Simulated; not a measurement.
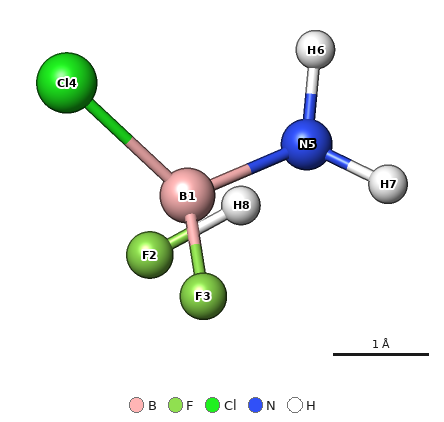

*The structure as given in the input (ball-and-stick view, seen at a tilt; atoms are numbered from 1 in the order of the input).*

Bond lengths as drawn: B–Cl 1.79 Å, B–F 1.32 Å, B–N 1.52 Å, F–H 1.09 Å and H–N 1.00 to 1.01 Å.

# Molecular dynamics, with input and output: BNH₃ClF₂ (part 1 of 4)

BNH₃ClF₂, computed with RHF/def2-SVP.

It belongs to a series of runs on one base structure; here: dynamics from the highest image of the converged band. Figures and captions count atoms from 1; the log counts them from 0 in places.

### Output
```
Engine: dft, aarch64-unknown-linux-gnu
Functional definition: HF
  exchange = exact_x
  correlation = 0
946 factors; integrals over basis functions are off by at most 3.1e-4 eV
mean field evaluation 1: about -20106.7806 eV, gradient 3.6e1 eV
mean field evaluation 2: about -20106.9339 eV, gradient 3.6e1 eV
mean field evaluation 4: about -20109.6006 eV, gradient 2.7e0 eV
mean field evaluation 8: about -20109.6342 eV, gradient 2.1e-1 eV
mean field -20109.63438631 eV, -739.0154328971 hartree, gradient 4.7e-5 eV, S^2 0.000000; 0 other end points of the search recorded, 0 dependent functions left out
the calculation of the forces begins
reference -20109.63438631 eV, -739.0154328971 hartree; 25, 25 occupied and 64, 64 virtual orbitals, 946 factors
md step     0: t =     0.00 fs  T =   100.0 K  F+E_penalty+E_count = -20109.63438631 eV  E_kin = 0.077556 eV  conserved = -20109.55683031 eV  (35 SCF iters)
these checks for a lower state are left out or cut short: starts, cluster_reference, orbital_swaps, neighbouring_geometries, increment
946 factors; integrals over basis functions are off by at most 3.1e-4 eV
mean field evaluation 16: about -20109.6319 eV, gradient 1.4e-3 eV
mean field -20109.63190706 eV, -739.0153417863 hartree, gradient 6.1e-6 eV, S^2 0.000000; 0 other end points of the search recorded, 0 dependent functions left out
the calculation of the forces begins
reference -20109.63190706 eV, -739.0153417863 hartree; 25, 25 occupied and 64, 64 virtual orbitals, 946 factors
md step     1: t =     0.50 fs  T =    96.9 K  F+E_penalty+E_count = -20109.63190706 eV  E_kin = 0.075155 eV  conserved = -20109.55675188 eV  (38 SCF iters)
[... from here on the SCF iterations and repeated set-up lines of each step are left out, up to the last step ...]
md step     2: t =     1.00 fs  T =    88.8 K  F+E_penalty+E_count = -20109.62544022 eV  E_kin = 0.068856 eV  conserved = -20109.55658458 eV  (38 SCF iters)
md step     3: t =     1.50 fs  T =    78.8 K  F+E_penalty+E_count = -20109.61755282 eV  E_kin = 0.061146 eV  conserved = -20109.55640729 eV  (38 SCF iters)
md step     4: t =     2.00 fs  T =    70.5 K  F+E_penalty+E_count = -20109.61100358 eV  E_kin = 0.054713 eV  conserved = -20109.55629053 eV  (38 SCF iters)
md step     5: t =     2.50 fs  T =    66.2 K  F+E_penalty+E_count = -20109.60762418 eV  E_kin = 0.051350 eV  conserved = -20109.55627411 eV  (38 SCF iters)
md step     6: t =     3.00 fs  T =    66.2 K  F+E_penalty+E_count = -20109.60767833 eV  E_kin = 0.051320 eV  conserved = -20109.55635854 eV  (38 SCF iters)
md step     7: t =     3.50 fs  T =    68.8 K  F+E_penalty+E_count = -20109.60985202 eV  E_kin = 0.053346 eV  conserved = -20109.55650623 eV  (38 SCF iters)
md step     8: t =     4.00 fs  T =    71.2 K  F+E_penalty+E_count = -20109.61185747 eV  E_kin = 0.055206 eV  conserved = -20109.55665142 eV  (38 SCF iters)
md step     9: t =     4.50 fs  T =    70.6 K  F+E_penalty+E_count = -20109.61147907 eV  E_kin = 0.054758 eV  conserved = -20109.55672075 eV  (38 SCF iters)
md step    10: t =     5.00 fs  T =    65.8 K  F+E_penalty+E_count = -20109.60771191 eV  E_kin = 0.051045 eV  conserved = -20109.55666686 eV  (38 SCF iters)
md step    11: t =     5.50 fs  T =    58.0 K  F+E_penalty+E_count = -20109.60146403 eV  E_kin = 0.044961 eV  conserved = -20109.55650349 eV  (38 SCF iters)
md step    12: t =     6.00 fs  T =    50.3 K  F+E_penalty+E_count = -20109.59529841 eV  E_kin = 0.038982 eV  conserved = -20109.55631607 eV  (37 SCF iters)
md step    13: t =     6.50 fs  T =    46.3 K  F+E_penalty+E_count = -20109.59210261 eV  E_kin = 0.035883 eV  conserved = -20109.55621966 eV  (38 SCF iters)
md step    14: t =     7.00 fs  T =    47.8 K  F+E_penalty+E_count = -20109.59334518 eV  E_kin = 0.037065 eV  conserved = -20109.55628045 eV  (38 SCF iters)
md step    15: t =     7.50 fs  T =    53.7 K  F+E_penalty+E_count = -20109.59808765 eV  E_kin = 0.041624 eV  conserved = -20109.55646317 eV  (38 SCF iters)
md step    16: t =     8.00 fs  T =    60.4 K  F+E_penalty+E_count = -20109.60351327 eV  E_kin = 0.046857 eV  conserved = -20109.55665640 eV  (37 SCF iters)
md step    17: t =     8.50 fs  T =    64.3 K  F+E_penalty+E_count = -20109.60660797 eV  E_kin = 0.049857 eV  conserved = -20109.55675095 eV  (38 SCF iters)
md step    18: t =     9.00 fs  T =    63.4 K  F+E_penalty+E_count = -20109.60583725 eV  E_kin = 0.049134 eV  conserved = -20109.55670338 eV  (37 SCF iters)
md step    19: t =     9.50 fs  T =    58.4 K  F+E_penalty+E_count = -20109.60185498 eV  E_kin = 0.045311 eV  conserved = -20109.55654423 eV  (38 SCF iters)
md step    20: t =    10.00 fs  T =    52.5 K  F+E_penalty+E_count = -20109.59707413 eV  E_kin = 0.040728 eV  conserved = -20109.55634597 eV  (38 SCF iters)
md step    21: t =    10.50 fs  T =    49.5 K  F+E_penalty+E_count = -20109.59455997 eV  E_kin = 0.038377 eV  conserved = -20109.55618263 eV  (37 SCF iters)
md step    22: t =    11.00 fs  T =    52.6 K  F+E_penalty+E_count = -20109.59686696 eV  E_kin = 0.040765 eV  conserved = -20109.55610225 eV  (38 SCF iters)
md step    23: t =    11.50 fs  T =    63.4 K  F+E_penalty+E_count = -20109.60527263 eV  E_kin = 0.049159 eV  conserved = -20109.55611369 eV  (38 SCF iters)
md step    24: t =    12.00 fs  T =    81.8 K  F+E_penalty+E_count = -20109.61962238 eV  E_kin = 0.063434 eV  conserved = -20109.55618861 eV  (39 SCF iters)
md step    25: t =    12.50 fs  T =   106.4 K  F+E_penalty+E_count = -20109.63878781 eV  E_kin = 0.082518 eV  conserved = -20109.55626950 eV  (39 SCF iters)
md step    26: t =    13.00 fs  T =   135.8 K  F+E_penalty+E_count = -20109.66159613 eV  E_kin = 0.105309 eV  conserved = -20109.55628737 eV  (39 SCF iters)
md step    27: t =    13.50 fs  T =   169.9 K  F+E_penalty+E_count = -20109.68792634 eV  E_kin = 0.131733 eV  conserved = -20109.55619380 eV  (38 SCF iters)
md step    28: t =    14.00 fs  T =   210.8 K  F+E_penalty+E_count = -20109.71946864 eV  E_kin = 0.163466 eV  conserved = -20109.55600261 eV  (38 SCF iters)
md step    29: t =    14.50 fs  T =   262.6 K  F+E_penalty+E_count = -20109.75951510 eV  E_kin = 0.203692 eV  conserved = -20109.55582324 eV  (38 SCF iters)
md step    30: t =    15.00 fs  T =   329.4 K  F+E_penalty+E_count = -20109.81133046 eV  E_kin = 0.255481 eV  conserved = -20109.55584944 eV  (38 SCF iters)
md step    31: t =    15.50 fs  T =   411.4 K  F+E_penalty+E_count = -20109.87534828 eV  E_kin = 0.319070 eV  conserved = -20109.55627783 eV  (36 SCF iters)
md step    32: t =    16.00 fs  T =   502.0 K  F+E_penalty+E_count = -20109.94646256 eV  E_kin = 0.389296 eV  conserved = -20109.55716615 eV  (36 SCF iters)
md step    33: t =    16.50 fs  T =   587.0 K  F+E_penalty+E_count = -20110.01352753 eV  E_kin = 0.455261 eV  conserved = -20109.55826668 eV  (36 SCF iters)
md step    34: t =    17.00 fs  T =   650.4 K  F+E_penalty+E_count = -20110.06338660 eV  E_kin = 0.504456 eV  conserved = -20109.55893075 eV  (37 SCF iters)
md step    35: t =    17.50 fs  T =   686.0 K  F+E_penalty+E_count = -20110.09035530 eV  E_kin = 0.531999 eV  conserved = -20109.55835613 eV  (37 SCF iters)
md step    36: t =    18.00 fs  T =   709.6 K  F+E_penalty+E_count = -20110.10680766 eV  E_kin = 0.550344 eV  conserved = -20109.55646368 eV  (36 SCF iters)
md step    37: t =    18.50 fs  T =   757.8 K  F+E_penalty+E_count = -20110.14243145 eV  E_kin = 0.587721 eV  conserved = -20109.55471093 eV  (37 SCF iters)
md step    38: t =    19.00 fs  T =   860.9 K  F+E_penalty+E_count = -20110.22271284 eV  E_kin = 0.667682 eV  conserved = -20109.55503068 eV  (59 SCF iters)
md step    39: t =    19.50 fs  T =  1012.6 K  F+E_penalty+E_count = -20110.34274444 eV  E_kin = 0.785342 eV  conserved = -20109.55740218 eV  (36 SCF iters)
md step    40: t =    20.00 fs  T =  1171.1 K  F+E_penalty+E_count = -20110.46803807 eV  E_kin = 0.908239 eV  conserved = -20109.55979955 eV  (36 SCF iters)
md step    41: t =    20.50 fs  T =  1292.0 K  F+E_penalty+E_count = -20110.56267421 eV  E_kin = 1.002038 eV  conserved = -20109.56063604 eV  (36 SCF iters)
md step    42: t =    21.00 fs  T =  1357.4 K  F+E_penalty+E_count = -20110.61266945 eV  E_kin = 1.052743 eV  conserved = -20109.55992691 eV  (36 SCF iters)
md step    43: t =    21.50 fs  T =  1378.2 K  F+E_penalty+E_count = -20110.62734313 eV  E_kin = 1.068855 eV  conserved = -20109.55848806 eV  (36 SCF iters)
md step    44: t =    22.00 fs  T =  1381.1 K  F+E_penalty+E_count = -20110.62812851 eV  E_kin = 1.071102 eV  conserved = -20109.55702607 eV  (35 SCF iters)
md step    45: t =    22.50 fs  T =  1395.0 K  F+E_penalty+E_count = -20110.63781248 eV  E_kin = 1.081910 eV  conserved = -20109.55590206 eV  (36 SCF iters)
md step    46: t =    23.00 fs  T =  1443.1 K  F+E_penalty+E_count = -20110.67444921 eV  E_kin = 1.119185 eV  conserved = -20109.55526396 eV  (36 SCF iters)
md step    47: t =    23.50 fs  T =  1538.7 K  F+E_penalty+E_count = -20110.74854075 eV  E_kin = 1.193341 eV  conserved = -20109.55519944 eV  (36 SCF iters)
md step    48: t =    24.00 fs  T =  1683.4 K  F+E_penalty+E_count = -20110.86139481 eV  E_kin = 1.305605 eV  conserved = -20109.55579011 eV  (36 SCF iters)
md step    49: t =    24.50 fs  T =  1865.5 K  F+E_penalty+E_count = -20111.00386831 eV  E_kin = 1.446788 eV  conserved = -20109.55708013 eV  (36 SCF iters)
md step    50: t =    25.00 fs  T =  2059.1 K  F+E_penalty+E_count = -20111.15597759 eV  E_kin = 1.596985 eV  conserved = -20109.55899231 eV  (36 SCF iters)
md step    51: t =    25.50 fs  T =  2227.4 K  F+E_penalty+E_count = -20111.28869346 eV  E_kin = 1.727505 eV  conserved = -20109.56118823 eV  (36 SCF iters)
md step    52: t =    26.00 fs  T =  2330.1 K  F+E_penalty+E_count = -20111.37001973 eV  E_kin = 1.807131 eV  conserved = -20109.56288869 eV  (36 SCF iters)
md step    53: t =    26.50 fs  T =  2339.9 K  F+E_penalty+E_count = -20111.37761205 eV  E_kin = 1.814704 eV  conserved = -20109.56290836 eV  (36 SCF iters)
md step    54: t =    27.00 fs  T =  2263.6 K  F+E_penalty+E_count = -20111.31612319 eV  E_kin = 1.755596 eV  conserved = -20109.56052699 eV  (36 SCF iters)
md step    55: t =    27.50 fs  T =  2151.2 K  F+E_penalty+E_count = -20111.22545179 eV  E_kin = 1.668369 eV  conserved = -20109.55708281 eV  (36 SCF iters)
md step    56: t =    28.00 fs  T =  2066.9 K  F+E_penalty+E_count = -20111.15873772 eV  E_kin = 1.602968 eV  conserved = -20109.55576961 eV  (36 SCF iters)
md step    57: t =    28.50 fs  T =  2035.6 K  F+E_penalty+E_count = -20111.13667474 eV  E_kin = 1.578697 eV  conserved = -20109.55797816 eV  (36 SCF iters)
md step    58: t =    29.00 fs  T =  2020.4 K  F+E_penalty+E_count = -20111.12828682 eV  E_kin = 1.566972 eV  conserved = -20109.56131463 eV  (36 SCF iters)
md step    59: t =    29.50 fs  T =  1961.3 K  F+E_penalty+E_count = -20111.08390965 eV  E_kin = 1.521077 eV  conserved = -20109.56283285 eV  (36 SCF iters)
md step    60: t =    30.00 fs  T =  1826.2 K  F+E_penalty+E_count = -20110.97824895 eV  E_kin = 1.416338 eV  conserved = -20109.56191063 eV  (36 SCF iters)
md step    61: t =    30.50 fs  T =  1628.2 K  F+E_penalty+E_count = -20110.82237510 eV  E_kin = 1.262802 eV  conserved = -20109.55957275 eV  (37 SCF iters)
md step    62: t =    31.00 fs  T =  1409.9 K  F+E_penalty+E_count = -20110.65039666 eV  E_kin = 1.093427 eV  conserved = -20109.55696969 eV  (36 SCF iters)
md step    63: t =    31.50 fs  T =  1221.4 K  F+E_penalty+E_count = -20110.50206312 eV  E_kin = 0.947239 eV  conserved = -20109.55482377 eV  (36 SCF iters)
md step    64: t =    32.00 fs  T =  1105.4 K  F+E_penalty+E_count = -20110.41085067 eV  E_kin = 0.857332 eV  conserved = -20109.55351844 eV  (36 SCF iters)
md step    65: t =    32.50 fs  T =  1088.3 K  F+E_penalty+E_count = -20110.39728208 eV  E_kin = 0.844028 eV  conserved = -20109.55325373 eV  (36 SCF iters)
md step    66: t =    33.00 fs  T =  1175.1 K  F+E_penalty+E_count = -20110.46543595 eV  E_kin = 0.911341 eV  conserved = -20109.55409491 eV  (36 SCF iters)
md step    67: t =    33.50 fs  T =  1348.6 K  F+E_penalty+E_count = -20110.60186583 eV  E_kin = 1.045908 eV  conserved = -20109.55595733 eV  (36 SCF iters)
md step    68: t =    34.00 fs  T =  1571.2 K  F+E_penalty+E_count = -20110.77713216 eV  E_kin = 1.218564 eV  conserved = -20109.55856811 eV  (36 SCF iters)
md step    69: t =    34.50 fs  T =  1791.3 K  F+E_penalty+E_count = -20110.95059816 eV  E_kin = 1.389228 eV  conserved = -20109.56137065 eV  (36 SCF iters)
md step    70: t =    35.00 fs  T =  1955.4 K  F+E_penalty+E_count = -20111.07992377 eV  E_kin = 1.516557 eV  conserved = -20109.56336633 eV  (36 SCF iters)
md step    71: t =    35.50 fs  T =  2029.2 K  F+E_penalty+E_count = -20111.13698812 eV  E_kin = 1.573749 eV  conserved = -20109.56323882 eV  (59 SCF iters)
md step    72: t =    36.00 fs  T =  2019.8 K  F+E_penalty+E_count = -20111.12689048 eV  E_kin = 1.566442 eV  conserved = -20109.56044811 eV  (36 SCF iters)
md step    73: t =    36.50 fs  T =  1980.8 K  F+E_penalty+E_count = -20111.09310057 eV  E_kin = 1.536214 eV  conserved = -20109.55688686 eV  (36 SCF iters)
md step    74: t =    37.00 fs  T =  1975.0 K  F+E_penalty+E_count = -20111.08771761 eV  E_kin = 1.531715 eV  conserved = -20109.55600232 eV  (35 SCF iters)
md step    75: t =    37.50 fs  T =  2017.0 K  F+E_penalty+E_count = -20111.12288477 eV  E_kin = 1.564291 eV  conserved = -20109.55859358 eV  (37 SCF iters)
md step    76: t =    38.00 fs  T =  2060.6 K  F+E_penalty+E_count = -20111.15982892 eV  E_kin = 1.598095 eV  conserved = -20109.56173400 eV  (37 SCF iters)
md step    77: t =    38.50 fs  T =  2045.7 K  F+E_penalty+E_count = -20111.14935522 eV  E_kin = 1.586587 eV  conserved = -20109.56276847 eV  (37 SCF iters)
md step    78: t =    39.00 fs  T =  1946.8 K  F+E_penalty+E_count = -20111.07144440 eV  E_kin = 1.509858 eV  conserved = -20109.56158643 eV  (37 SCF iters)
md step    79: t =    39.50 fs  T =  1780.1 K  F+E_penalty+E_count = -20110.93999209 eV  E_kin = 1.380612 eV  conserved = -20109.55938045 eV  (37 SCF iters)
md step    80: t =    40.00 fs  T =  1585.2 K  F+E_penalty+E_count = -20110.78657425 eV  E_kin = 1.229379 eV  conserved = -20109.55719526 eV  (37 SCF iters)
md step    81: t =    40.50 fs  T =  1403.8 K  F+E_penalty+E_count = -20110.64427651 eV  E_kin = 1.088704 eV  conserved = -20109.55557251 eV  (37 SCF iters)
md step    82: t =    41.00 fs  T =  1268.3 K  F+E_penalty+E_count = -20110.53837638 eV  E_kin = 0.983656 eV  conserved = -20109.55472038 eV  (38 SCF iters)
md step    83: t =    41.50 fs  T =  1196.2 K  F+E_penalty+E_count = -20110.48236094 eV  E_kin = 0.927690 eV  conserved = -20109.55467097 eV  (38 SCF iters)
md step    84: t =    42.00 fs  T =  1188.3 K  F+E_penalty+E_count = -20110.47700488 eV  E_kin = 0.921632 eV  conserved = -20109.55537265 eV  (37 SCF iters)
md step    85: t =    42.50 fs  T =  1230.6 K  F+E_penalty+E_count = -20110.51114963 eV  E_kin = 0.954432 eV  conserved = -20109.55671774 eV  (38 SCF iters)
md step    86: t =    43.00 fs  T =  1296.0 K  F+E_penalty+E_count = -20110.56366595 eV  E_kin = 1.005154 eV  conserved = -20109.55851244 eV  (37 SCF iters)
md step    87: t =    43.50 fs  T =  1349.8 K  F+E_penalty+E_count = -20110.60719628 eV  E_kin = 1.046887 eV  conserved = -20109.56030958 eV  (36 SCF iters)
md step    88: t =    44.00 fs  T =  1360.0 K  F+E_penalty+E_count = -20110.61600577 eV  E_kin = 1.054792 eV  conserved = -20109.56121359 eV  (36 SCF iters)
md step    89: t =    44.50 fs  T =  1315.0 K  F+E_penalty+E_count = -20110.58002307 eV  E_kin = 1.019899 eV  conserved = -20109.56012444 eV  (37 SCF iters)
md step    90: t =    45.00 fs  T =  1241.7 K  F+E_penalty+E_count = -20110.52000997 eV  E_kin = 0.963029 eV  conserved = -20109.55698086 eV  (36 SCF iters)
md step    91: t =    45.50 fs  T =  1200.9 K  F+E_penalty+E_count = -20110.48546480 eV  E_kin = 0.931407 eV  conserved = -20109.55405756 eV  (38 SCF iters)
md step    92: t =    46.00 fs  T =  1244.9 K  F+E_penalty+E_count = -20110.51985746 eV  E_kin = 0.965520 eV  conserved = -20109.55433790 eV  (37 SCF iters)
md step    93: t =    46.50 fs  T =  1368.1 K  F+E_penalty+E_count = -20110.61871978 eV  E_kin = 1.061021 eV  conserved = -20109.55769877 eV  (36 SCF iters)
md step    94: t =    47.00 fs  T =  1509.0 K  F+E_penalty+E_count = -20110.73141369 eV  E_kin = 1.170349 eV  conserved = -20109.56106425 eV  (37 SCF iters)
md step    95: t =    47.50 fs  T =  1601.8 K  F+E_penalty+E_count = -20110.80454429 eV  E_kin = 1.242292 eV  conserved = -20109.56225188 eV  (37 SCF iters)
md step    96: t =    48.00 fs  T =  1617.1 K  F+E_penalty+E_count = -20110.81556101 eV  E_kin = 1.254158 eV  conserved = -20109.56140326 eV  (37 SCF iters)
md step    97: t =    48.50 fs  T =  1565.2 K  F+E_penalty+E_count = -20110.77356693 eV  E_kin = 1.213922 eV  conserved = -20109.55964474 eV  (37 SCF iters)
md step    98: t =    49.00 fs  T =  1477.3 K  F+E_penalty+E_count = -20110.70360240 eV  E_kin = 1.145708 eV  conserved = -20109.55789420 eV  (37 SCF iters)
md step    99: t =    49.50 fs  T =  1386.9 K  F+E_penalty+E_count = -20110.63226485 eV  E_kin = 1.075655 eV  conserved = -20109.55660937 eV  (37 SCF iters)
md step   100: t =    50.00 fs  T =  1320.2 K  F+E_penalty+E_count = -20110.57979955 eV  E_kin = 1.023865 eV  conserved = -20109.55593405 eV  (37 SCF iters)
md step   101: t =    50.50 fs  T =  1291.1 K  F+E_penalty+E_count = -20110.55715669 eV  E_kin = 1.001287 eV  conserved = -20109.55586948 eV  (36 SCF iters)
md step   102: t =    51.00 fs  T =  1301.3 K  F+E_penalty+E_count = -20110.56558329 eV  E_kin = 1.009200 eV  conserved = -20109.55638313 eV  (37 SCF iters)
md step   103: t =    51.50 fs  T =  1340.5 K  F+E_penalty+E_count = -20110.59706716 eV  E_kin = 1.039620 eV  conserved = -20109.55744713 eV  (36 SCF iters)
md step   104: t =    52.00 fs  T =  1387.5 K  F+E_penalty+E_count = -20110.63508162 eV  E_kin = 1.076112 eV  conserved = -20109.55897008 eV  (36 SCF iters)
md step   105: t =    52.50 fs  T =  1413.3 K  F+E_penalty+E_count = -20110.65671596 eV  E_kin = 1.096118 eV  conserved = -20109.56059753 eV  (37 SCF iters)
md step   106: t =    53.00 fs  T =  1389.4 K  F+E_penalty+E_count = -20110.63902465 eV  E_kin = 1.077528 eV  conserved = -20109.56149707 eV  (37 SCF iters)
md step   107: t =    53.50 fs  T =  1304.2 K  F+E_penalty+E_count = -20110.57208117 eV  E_kin = 1.011520 eV  conserved = -20109.56056152 eV  (36 SCF iters)
md step   108: t =    54.00 fs  T =  1182.1 K  F+E_penalty+E_count = -20110.47438640 eV  E_kin = 0.916803 eV  conserved = -20109.55758306 eV  (37 SCF iters)
md step   109: t =    54.50 fs  T =  1081.2 K  F+E_penalty+E_count = -20110.39314377 eV  E_kin = 0.838549 eV  conserved = -20109.55459472 eV  (37 SCF iters)
md step   110: t =    55.00 fs  T =  1055.4 K  F+E_penalty+E_count = -20110.37305129 eV  E_kin = 0.818538 eV  conserved = -20109.55451310 eV  (37 SCF iters)
md step   111: t =    55.50 fs  T =  1106.2 K  F+E_penalty+E_count = -20110.41534366 eV  E_kin = 0.857911 eV  conserved = -20109.55743248 eV  (37 SCF iters)
md step   112: t =    56.00 fs  T =  1181.1 K  F+E_penalty+E_count = -20110.47652236 eV  E_kin = 0.916048 eV  conserved = -20109.56047474 eV  (37 SCF iters)
md step   113: t =    56.50 fs  T =  1221.4 K  F+E_penalty+E_count = -20110.50873199 eV  E_kin = 0.947263 eV  conserved = -20109.56146917 eV  (37 SCF iters)
md step   114: t =    57.00 fs  T =  1202.1 K  F+E_penalty+E_count = -20110.49285183 eV  E_kin = 0.932325 eV  conserved = -20109.56052642 eV  (38 SCF iters)
```

Cost: the run behind this (8 atoms in its input) needed 4 min (wall time) on one thread of Arm Neoverse V2, with a peak memory of 0.16 GiB. The command was `dft run input.yaml --threads 1 --pin off --max-ram 2048MiB --backend cpu --events-out ev --progress --plain --runs-dir out`. The host was shared with other jobs. The program was a development build.
